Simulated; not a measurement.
# Si(111) with Cl on 25 % of the top atoms and H on the rest: bands and core levels, part 3 of 3

Wanted: the XPS lines and the band structure of Si(111) with Cl on 25 % of the top atoms and H on the rest.

DFT, PBE, plane-wave PAW, default files, scalar-relativistic.

So far, gap on the k-mesh (eV): step 2 (bands by layer) 1.10.

### Step 3. Core holes

XPS shifts tell sites apart. Each chosen atom gets a core hole in a self-consistent pass of its own.

input.yaml

```yaml
crystal:
  lattice:
    - [7.6791796437, 0.0, 0.0]
    - [3.8395898218, 6.6503646517, 0.0]
    - [0.0, 0.0, 24.5937769138]
  atoms:
    - { symbol: Cl_h, position: [0.0, 0.0, 0.7161024963] }
    - { symbol: H, position: [0.5004318599, -0.0008637198, 0.6934169208] }
    - { symbol: H, position: [-0.0008637198, 0.5004318599, 0.6934169208] }
    - { symbol: H, position: [0.5004318599, 0.5004318599, 0.6934169208] }
    - { symbol: Si_h, position: [0.0, 0.0, 0.630604688] }
    - { symbol: Si, position: [0.4997449761, 0.0005100477, 0.6323668397] }
    - { symbol: Si, position: [0.0005100477, 0.4997449761, 0.6323668397] }
    - { symbol: Si_h, position: [0.4997449761, 0.4997449761, 0.6323668397] }
    - { symbol: Si_h, position: [0.8324494706, 0.3351010588, 0.6004243877] }
    - { symbol: Si, position: [0.3333333333, 0.3333333333, 0.6006775057] }
    - { symbol: Si, position: [0.8324494706, 0.8324494706, 0.6004243877] }
    - { symbol: Si, position: [0.3351010588, 0.8324494706, 0.6004243877] }
    - { symbol: Si, position: [0.833426637, 0.333146726, 0.5042837877] }
    - { symbol: Si, position: [0.3333333333, 0.3333333333, 0.5046008597] }
    - { symbol: Si, position: [0.833426637, 0.833426637, 0.5042837877] }
    - { symbol: Si, position: [0.333146726, 0.833426637, 0.5042837877] }
    - { symbol: Si_h, position: [0.166788235, 0.166788235, 0.4718684171] }
    - { symbol: Si, position: [0.66642353, 0.166788235, 0.4718684171] }
    - { symbol: Si, position: [0.166788235, 0.66642353, 0.4718684171] }
    - { symbol: Si, position: [0.6666666667, 0.6666666667, 0.4718146729] }
    - { symbol: Si, position: [0.1666666667, 0.1666666667, 0.375857398] }
    - { symbol: Si, position: [0.6666666667, 0.1666666667, 0.375857398] }
    - { symbol: Si, position: [0.1666666667, 0.6666666667, 0.375857398] }
    - { symbol: Si, position: [0.6666666667, 0.6666666667, 0.375857398] }
    - { symbol: Si, position: [0.0, 0.0, 0.343989458] }
    - { symbol: Si, position: [0.5, 0.0, 0.343989458] }
    - { symbol: Si, position: [0.0, 0.5, 0.343989458] }
    - { symbol: Si, position: [0.5, 0.5, 0.343989458] }
    - { symbol: H, position: [0.0, 0.0, 0.284624847] }
    - { symbol: H, position: [0.5, 0.0, 0.284624847] }
    - { symbol: H, position: [0.0, 0.5, 0.284624847] }
    - { symbol: H, position: [0.5, 0.5, 0.284624847] }
kpoints:
  mp_grid: { grid: [3, 3, 1] }
scf:
  occupations: { method: fermi_dirac, width: 0.02 }
  n_extra_bands: 23
hamiltonian:
  xc: pbe
  pseudopotentials: { kind: paw }
output:
  forces: true
  write_potential: true
  volumetric_format: []
  core_levels:
    shells: { Cl_h: "2p", Si_h: "2p" }
    counted_from: conduction_bottom
    add_spin: false
efield:
  axis: 3
  dipole_correction: true
```

Launch:

```bash
$ dft run input.yaml --threads 4 --pin off --max-ram 8192MiB --backend cpu --events-out ev --progress --plain --runs-dir out
```

Numbers of over 12 decimals in the logs are rounded to 6 here.

Log:

```text
[...]
Crystal: 32 atoms, lattice volume = 1255.988 Å³
Basis set: ecut = 420 eV, 24521 PW (Γ), exchange–correlation on 108×108×360 points (8 copies of the dense FFT grid, shifted against one another)
Bands: 78, of which v1, the nominal top of the filled ones, is band 55 counted from 1 (54 counted from 0)
Symmetry: 1 space group operations
[...]
k-points: 5 of 9 (time reversal used)
[...]
SCF iter   1: F=—  HF=-16450.714798 eV  |F-HF|=—  |Δ(HF+E_count)|=         —  Δρ=1.94e-3  dr2=5.27e-1  ethr=1.77e-3  p=-0.146 e·Å  D=-2.11e-2 V/Å  ΔV_dip=0.52 eV  dr2_dipole=1.01e-3  V_vac-E_F(+/−)=4.24/3.72 eV  ⟨swp⟩=8.4  Hψ=2171  notcnv=0  defer=19
[...]
SCF iter   9: F=-16450.638160 eV  HF=-16450.638160 eV  |F-HF|=2.40e-9  |Δ(HF+E_count)|=   1.10e-8  Δρ=6.99e-7  dr2=9.21e-9  ethr=9.09e-11  p=-0.149 e·Å  D=-2.14e-2 V/Å  ΔV_dip=0.53 eV  dr2_dipole=5.32e-10  V_vac-E_F(+/−)=4.65/4.12 eV  ⟨swp⟩=27.6  Hψ=4138  notcnv=0
SCF 1 converged in 9 iterations: F = -16450.638160 eV  dr2 = 9.21e-9
[...]
── core hole 1/5: 2p of Cl_h 0 ──
── 2p of Cl_h 0: 199.857 eV over the cell without the hole, in 18 iterations ──
── core hole 2/5: 2p of Si_h 4 ──
── 2p of Si_h 4: 100.671 eV over the cell without the hole, in 15 iterations ──
── core hole 3/5: 2p of Si_h 7 ──
── 2p of Si_h 7: 100.069 eV over the cell without the hole, in 14 iterations ──
── core hole 4/5: 2p of Si_h 8 ──
── 2p of Si_h 8: 99.934 eV over the cell without the hole, in 14 iterations ──
── core hole 5/5: 2p of Si_h 16 ──
── 2p of Si_h 16: 99.929 eV over the cell without the hole, in 14 iterations ──
SCF converged after 9 iterations
Free energy (F): -16450.638160 eV
[...]
Internal energy: -16450.638160 eV  (E = F + TS)
E sigma→0 (E₀):  -16450.638160 eV
Fermi energy:    0.106668 eV
Dipole field:    D = -0.021412 V/Å  (p = -0.148619 e·Å, saw-weighted, corrected)
Work function:   Φ+ = 4.6499 eV   Φ− = 4.1233 eV
[...]
--- Forces (eV/Å), atoms counted from 1 ---
  atom   1  Cl_h    -0.00000004    -0.00000006    -0.01048532
  atom   2  H        0.00000010     0.00018680    -0.00010824
  atom   3  H        0.00016195    -0.00009339    -0.00010806
  atom   4  H       -0.00016193    -0.00009345    -0.00010821
  atom   5  Si_h    -0.00000001    -0.00000004     0.01256311
  atom   6  Si       0.00000000     0.00033530    -0.00193804
  atom   7  Si       0.00029059    -0.00016770    -0.00193824
  atom   8  Si_h    -0.00029052    -0.00016770    -0.00193810
  atom   9  Si_h    -0.00000015     0.00099333     0.00116876
  atom  10  Si       0.00000011     0.00000019    -0.00024308
  atom  11  Si      -0.00086018    -0.00049660     0.00116890
  atom  12  Si       0.00086019    -0.00049675     0.00116903
  atom  13  Si       0.00000012     0.00151273     0.00046260
  atom  14  Si      -0.00000013    -0.00000004    -0.00124564
  atom  15  Si      -0.00131000    -0.00075643     0.00046282
  atom  16  Si       0.00130996    -0.00075631     0.00046273
  atom  17  Si_h     0.00057169     0.00033025    -0.00014217
  atom  18  Si      -0.00057172     0.00033002    -0.00014233
  atom  19  Si      -0.00000012    -0.00066016    -0.00014203
  atom  20  Si       0.00000014    -0.00000007    -0.00177547
  atom  21  Si       0.00251993     0.00145526    -0.07024574
  atom  22  Si      -0.00251995     0.00145479    -0.07024583
  atom  23  Si      -0.00000036    -0.00291012    -0.07024578
  atom  24  Si       0.00000037    -0.00000030    -0.08316363
  atom  25  Si      -0.00000026     0.00000023     0.85537213
  atom  26  Si       0.00000020    -0.00151631     0.84915525
  atom  27  Si      -0.00131337     0.00075832     0.84915547
  atom  28  Si       0.00131331     0.00075805     0.84915529
  atom  29  H       -0.00000008     0.00000015    -0.77608861
  atom  30  H        0.00000004     0.00004682    -0.77668169
  atom  31  H        0.00004040    -0.00002343    -0.77668133
  atom  32  H       -0.00004049    -0.00002354    -0.77668181
  max |Σ_I F_I| component: 5.33e-5 eV/Å
--- Band table (eV; the first three rows and the last of 5) ---
  k-point 0: bands = [... 51 lower, -0.8857, -0.8857, -0.4473, -0.4473, 0.6571, 0.6790, 0.6790, 1.1064, ... 19 higher]
  k-point 1: bands = [... 51 lower, -1.7025, -1.4747, -1.3755, -0.8433, 0.8121, 1.4003, 1.4860, 1.6145, ... 19 higher]
  k-point 2: bands = [... 51 lower, -1.7025, -1.4747, -1.3755, -0.8433, 0.8121, 1.4003, 1.4860, 1.6145, ... 19 higher]
  k-point 4: bands = [... 51 lower, -2.1430, -1.7086, -1.6049, -1.5885, 1.7464, 2.0940, 2.1227, 2.1430, ... 19 higher]
--- Core levels from the conduction bottom, as differences alone (as output.core_levels.counted_from types it; a hole's nearest image at 7.7 Å) ---
  the holes have no spin, as output.core_levels.add_spin types it
  atom         alike  shell      binding/eV   shift/eV difference/eV images/eV   SCF
  Cl_h 0           1     2p               –     +0.000       199.857         –    18
  Si_h 4           1     2p               –     +0.000       100.671         –    15
  Si_h 7           1     2p               –     -0.602       100.069         –    14
  Si_h 8           1     2p               –     -0.737        99.934         –    14
  Si_h 16          1     2p               –     -0.742        99.929         –    14
  the dataset of Cl_h with a 2p hole: scattering error 0.000 eV (0.001 eV in the local channel); free atom: scalar-relativistic, large and small components
  the two lines of Cl_h's 2p: 2p1/2 +1.086 eV and 2p3/2 -0.543 eV off its levels, 1 : 2 in strength
  the dataset of Si_h with a 2p hole: scattering error 0.000 eV (0.000 eV in the local channel); free atom: scalar-relativistic, large and small components
  the two lines of Si_h's 2p: 2p1/2 +0.408 eV and 2p3/2 -0.204 eV off its levels, 1 : 2 in strength
```

Elapsed: 2 min, on 4 threads of Intel Xeon at 2.80GHz (Skylake/Cascade Lake), shared host; peak memory 2.4 GiB; 7.4 min of CPU time.

Numbers from this step:

```yaml
symmetry_operations: 1
```

Levels are total-energy differences with one electron taken from the core. The electron stays in the lowest empty state, so these are excitation energies, not binding energies. The hole's nearest image is 7.7 Å away, and the holes carry no spin, so absolute levels are rough.

```csv
atom,region,shell,level (eV),shift (eV),"potential at nucleus, shift (V)",j lines (eV),doubts
Cl1,adsorbate,2p,199.86,-,+0.00,200.94 / 199.31,-
Si5,layer 1,2p,100.67,+0.74,+0.73,101.08 / 100.47,-
Si8,layer 1,2p,100.07,+0.14,-0.16,100.48 / 99.87,-
Si9,layer 2,2p,99.93,+0.00,-0.16,100.34 / 99.73,-
Si17,middle,2p,99.93,+0.00,+0.00,100.34 / 99.72,-
```

Levels of p, d and f shells are means over their two j lines, weighted by degeneracy; the splitting comes from the atom's own solve. Shifts count from the last listed atom of each element. With the electron kept in the cell, its attraction to the hole differs by site and enters these shifts. A higher potential at the nucleus binds core electrons more tightly, so that column is a rough initial-state shift.

The Si 2p lines of the listed atoms alone (other atoms of the cell aren't counted), as Gaussians 0.8 eV wide, no depth weighting. Intensity against Si 2p level; read off at these points:

```csv
Si 2p level (eV),intensity (%)
98.250,0.00477
98.500,0.0911
98.750,1.02
99.000,6.79
99.250,26.6
99.500,62.6
99.750,93.1
99.956,100.0
100.000,99.8
100.250,93.8
100.500,79.3
100.750,53.8
101.000,30.5
101.250,16.1
101.500,7.01
101.750,2.03
102.000,0.358
102.250,0.0369
102.500,0.00224
```

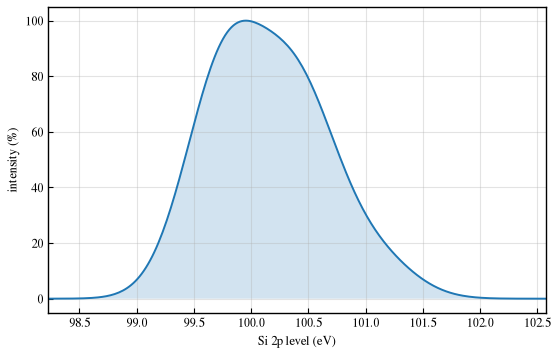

Intensity against Si 2p level.

### Step 4. Results

```json
{"ionisation potential": "5.20 eV (upper face; lower face 4.68 eV)", "electron affinity (Kohn–Sham)": "4.10 eV (slab's lowest empty level against the upper vacuum)", "Si core shifts among the listed atoms, from the last listed one": "+0.00 to +0.74 eV"}
```

**Reading.** The valence top of Si(111) with Cl on 25 % of the top atoms and H on the rest lies 5.20 eV (upper face; lower face 4.68 eV) below the vacuum and the lowest empty level 4.10 eV below the vacuum of the upper face. Only the strongest levels a point were stored, too few to count surface states. The upper face's value lies 0.53 eV above that of the hydrogen-covered lower face; the difference is the dipole step of the groups. Core shifts: Si +0.00 to +0.74 eV. Among the sites run, the most bound Si 2p level is that of Si5 (layer 1), bonded to 3 Si and 1 Cl; the least bound, 0.74 eV shallower, that of Si17 (middle), tied with Si9, bonded to 4 Si. That is the order that electronegative neighbours give as a rule, though screening of the hole enters too. These are excitation energies with the electron kept in the cell, so its attraction to the hole, which differs by site, enters the order. At 21.2 eV the valence spectrum has its highest listed peaks within 10.8 eV at 1.6 eV (Cl 3p), 2.8 eV (Cl 3p), 3.5 eV (Cl 3p), 5.4 eV (mixed, Cl 3p leading) and 6.5 eV (mixed, H 1s leading). At 1486.7 eV the valence spectrum has its highest listed peaks within 13 eV at 3.5 eV (mixed, Cl 3p leading), 6.5 eV (Si 3s), 8.2 eV (Si 3s), 9.0 eV (Si 3s) and 9.6 eV (Si 3s), and the deeper Cl 3s line at 15.7 eV is higher still. The shell named is the one with most of the intensity, cross sections included, not always the one with most states there. In the main run, from 1486.7 eV towards hard X-rays the Si 3s share grows by 15 points, as its cross section falls more slowly with photon energy than those of the shells it gains on. The spectra rest on a 3×3×1 mesh, so closely spaced maxima can be ripples of the mesh. The slab's own atoms span 7.1 Å, so bulk bands appear as a few quantum-well levels, and states of the two faces can mix. The affinity uses the Kohn–Sham gap, which is too small, so the true affinity is lower and the true ionisation potential usually higher.

[Logs are printed without paths, hosts, clocks, repeated set-up lines and the standing remarks that a program may print on its own settings, such as how far it seeks lower states.]

[Hosts, paths, dates, database ids (printed as entryN), source tags and the programs' standing remarks are cut or masked in the printed files.]

[Maps of the electrostatic potential energy from the program leave out the sawtooth potential of an applied field or a dipole correction, so their vacuum need not be flat; work functions include it.]
